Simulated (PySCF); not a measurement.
# Run report: BNH6, single-point calculation

The run: single-point calculation of BNH6, multiplicity 3, SMILES [BH3-][NH3+]. Method and program: BLYP/def2-TZVP, UKS (PySCF 2.14.0).

The geometry is that of the parent species in another charge or spin state. The geometry comes from this level: PBE0-D4/def2-TZVP.

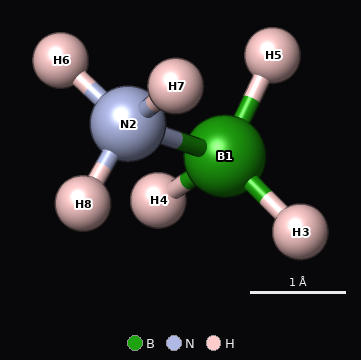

**Figure 1.** The structure (ball-and-stick view, seen at a tilt; atoms are numbered from 1 in the order of the input). Bond lengths as drawn: B–H 1.21 Å, B–N 1.64 Å and H–N 1.01 Å.

Key numbers

- outcome: converged
- total energy: −82.953714 hartree
- basis functions: 98
- ⟨S²⟩: 2.003
- dipole moment: 1.14 D
- hardware: 1 thread of Intel Xeon (Sapphire Rapids), 32 GiB of memory available, shared host
- wall time: 4 min
- peak memory: 0.71 GiB

Notes

Further notes kept with the run: occupied level above an empty one.

The input (run.py)
```python
from pyscf import gto, dft

mol = gto.Mole()
mol.atom = '''
B       -0.191300       0.250800      -0.775400
N        0.206500      -0.255100       0.731700
H       -0.078200      -0.728400      -1.481000
H       -1.332600       0.649700      -0.687200
H        0.604400       1.126600      -1.038400
H        0.140800       0.507000       1.398700
H        1.156600      -0.611300       0.755300
H       -0.414000      -0.996500       1.040500
'''
mol.max_memory = 1860
mol.verbose = 3
mol.basis = 'def2-tzvp'
mol.spin = 2
mol.build()

mf = dft.UKS(mol)
mf.xc = 'blyp'
mf.conv_tol = 1e-10
mf.grids.level = 5
mf.kernel()
if not mf.converged:
    mf = mf.newton().run(mf.mo_coeff, mf.mo_occ)

energy = mf.e_tot
print('E = %.10f Eh' % energy)
```

Launched with:
```bash
OMP_NUM_THREADS=1 python run.py
```

Output
```
WARN: HOMO -0.02993965165515 >= LUMO -0.357265224554804

WARN: HOMO -0.0300362348430738 >= LUMO -0.245353824890731

WARN: HOMO -0.0443779905335333 >= LUMO -0.299891321398233

WARN: HOMO -0.0454944707845488 >= LUMO -0.309208485168181

WARN: HOMO -0.0443996168321039 >= LUMO -0.315896493048807

WARN: HOMO -0.0452721517628127 >= LUMO -0.312189345285081

WARN: HOMO -0.0453174744582654 >= LUMO -0.312690590160308

WARN: HOMO -0.0452193414569653 >= LUMO -0.315329991626451

WARN: HOMO -0.0452939852009866 >= LUMO -0.31516099524904

WARN: HOMO -0.0452647185465711 >= LUMO -0.315120360551121

WARN: HOMO -0.0454060853514946 >= LUMO -0.315367577476138

WARN: HOMO -0.0455498103538314 >= LUMO -0.318124823789711

WARN: HOMO -0.0448193538497161 >= LUMO -0.31549382789186

WARN: HOMO -0.0450858820891735 >= LUMO -0.315589364761303

WARN: HOMO -0.0451807279671073 >= LUMO -0.314815935230269

WARN: HOMO -0.0450706697305598 >= LUMO -0.314940092007879

WARN: HOMO -0.0450494502792598 >= LUMO -0.314214087613895

WARN: HOMO -0.045191046330654 >= LUMO -0.313718952947812

WARN: HOMO -0.045167624613093 >= LUMO -0.314208126699837

WARN: HOMO -0.0451584165654921 >= LUMO -0.314170568162904

WARN: HOMO -0.0450147199040476 >= LUMO -0.313802591089752

WARN: HOMO -0.0452245153058151 >= LUMO -0.316018814797401

WARN: HOMO -0.0448890249977172 >= LUMO -0.315632371953347

WARN: HOMO -0.0444750353295351 >= LUMO -0.31615542402294

WARN: HOMO -0.0452436054987562 >= LUMO -0.314389106616375

WARN: HOMO -0.0451383130537 >= LUMO -0.316135181774579

WARN: HOMO -0.0455327307858884 >= LUMO -0.317517860982522

WARN: HOMO -0.0456284207827871 >= LUMO -0.317211107473342

WARN: HOMO -0.0455023090705513 >= LUMO -0.317141740533082

WARN: HOMO -0.0461171558565319 >= LUMO -0.317181295165894

WARN: HOMO -0.0454485403530267 >= LUMO -0.316677930426351

WARN: HOMO -0.045429185687766 >= LUMO -0.315210483215905

WARN: HOMO -0.0446631647324587 >= LUMO -0.316809591619403

WARN: HOMO -0.0448101507089316 >= LUMO -0.315365577079084

WARN: HOMO -0.0447589882329282 >= LUMO -0.315089156138813

WARN: HOMO -0.0449039841126986 >= LUMO -0.315576378730319

WARN: HOMO -0.0448893992987269 >= LUMO -0.314374387222122

WARN: HOMO -0.0449708645477482 >= LUMO -0.316282171307207

WARN: HOMO -0.0454825286106608 >= LUMO -0.315133294797064

WARN: HOMO -0.0454493954156892 >= LUMO -0.315207681598671

WARN: HOMO -0.0454543779958243 >= LUMO -0.315047725485571

WARN: HOMO -0.0454408933751935 >= LUMO -0.316017398629876

WARN: HOMO -0.0450121243514143 >= LUMO -0.31866968239235

WARN: HOMO -0.0449637278838502 >= LUMO -0.316989231330848

WARN: HOMO -0.0458422119293438 >= LUMO -0.317740991862734

WARN: HOMO -0.0451744791648583 >= LUMO -0.317513393509521

WARN: HOMO -0.045185095528824 >= LUMO -0.315997868969902

WARN: HOMO -0.0453709219398828 >= LUMO -0.317760434747708

WARN: HOMO -0.0456017131758166 >= LUMO -0.317499740631189

WARN: HOMO -0.045531356989656 >= LUMO -0.317404187849989

SCF not converged.
SCF energy = -82.9409740015283 after 50 cycles  <S^2> = 2.0028517  2S+1 = 3.0019005

WARN: HOMO -0.0461844931182195 >= LUMO -0.285890114326961

WARN: HOMO -0.04538565225893762 > LUMO -0.31697428723391363 was found in the canonicalized orbitals.

converged SCF energy = -82.9537135439859  <S^2> = 2.0033943  2S+1 = 3.002262
E = -82.9537135440 Eh
```
